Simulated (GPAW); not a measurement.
## Cr2C(OH)2 MXene monolayer: dipole along the normal against field, fitted and tested on a withheld row

System: Cr2C(OH)2 MXene monolayer, 2 H, 2 O, 2 Cr and 1 C in the cell. Cell as run: a = 3.008, b = 3.008, c = 20.531 Å, angles 90.0, 90.0, 120.0°, 7 atoms. From the study “Screening of a field by Cr2C(OH)2 MXene monolayer”.

Method: GPAW, PAW setups; layer in a repeated cell with vacuum, relaxation of atoms and in-plane cell; induced dipole against applied field (GPAW 26.7.0). Settings shared by all rows: cutoff 500 eV. One magnetic start was tried; another order may lie lower. The layer's cell and atoms come from the relaxation; spin-orbit coupling and temperature are left out.

Computed values, one withheld:

```tsv
field (V/Å)	dipole along the normal (e·Å)
-0.2	-0.0953
-0.1	-0.0471
-0.05	-0.0235
0	0.0002
0.05	?
0.1	0.0472
0.2	0.0953
0.3	0.1459
```

Choose a law, fit it, and give the withheld dipole along the normal (field = 0.05 V/Å).

**Law.** In a weak field the induced dipole is proportional to the field, so the points should lie on a straight line whose intercept is the permanent dipole. In symbols, p = c0 + c1 F, with dipole along the normal in e·Å.

**Fit.** Least squares on 7 rows: the means are 0.0357143 for F and 0.0175286 for the value; the sums about the means are Sxx = 0.183571 and Sxy = 0.0881129. So c1 = Sxy/Sxx = 0.479992 and c0 = 0.0175286 − c1 × 0.0357143 = 3.8599e-4.

```tsv
field (V/Å)	computed	fit	computed − fit
-0.2	-0.0953	-0.09561	0.00031
-0.1	-0.0471	-0.04761	0.00051
-0.05	-0.0235	-0.02361	0.00011
0	0.0002	0.00039	-0.00019
0.1	0.0472	0.04839	-0.00119
0.2	0.0953	0.09638	-0.00108
0.3	0.1459	0.14438	0.00152
```

The slope, 0.48 e Å²/V, is the response of the cell; times 14.40 eV Å it is a polarisability volume α of 6.91 Å³. Over the cell's area of 7.834 Å², 4πα/A = 11.1 Å, which in a slab model is d (1 − 1/ε).

**Prediction.** At field = 0.05 V/Å the law predicts 0.02439 e·Å. The computed value is 0.0235 e·Å, 0.00089 below the prediction. The row lies between fitted rows, so this is an interpolation. The miss is about equal to the rms residual of the fit, 0.00087.

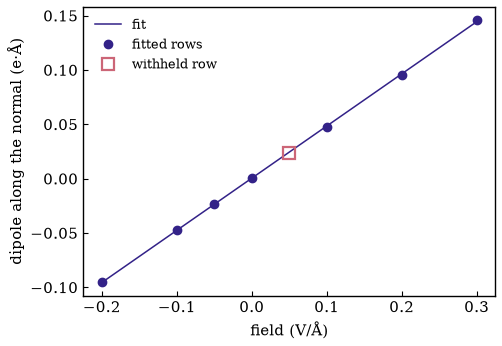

The rows, the fitted law and the withheld row.

Wall times in the study that this comes from, which may hold more runs than are used here (GPAW, whole script, PBE, spin-polarised, Cr2H2CO2, 7 atoms, k-mesh 12×12, cutoff 500 eV): 8 runs, 1.8 to 15 min each, on 1 thread of Arm Neoverse V1, shared host.

[Logs are printed without paths, hosts, clocks, repeated set-up lines and the standing remarks that a program may print on its own settings, such as how far it seeks lower states.]

[Hosts, paths, dates, database ids (printed as entryN), source tags and the programs' standing remarks are cut or masked in the printed files.]
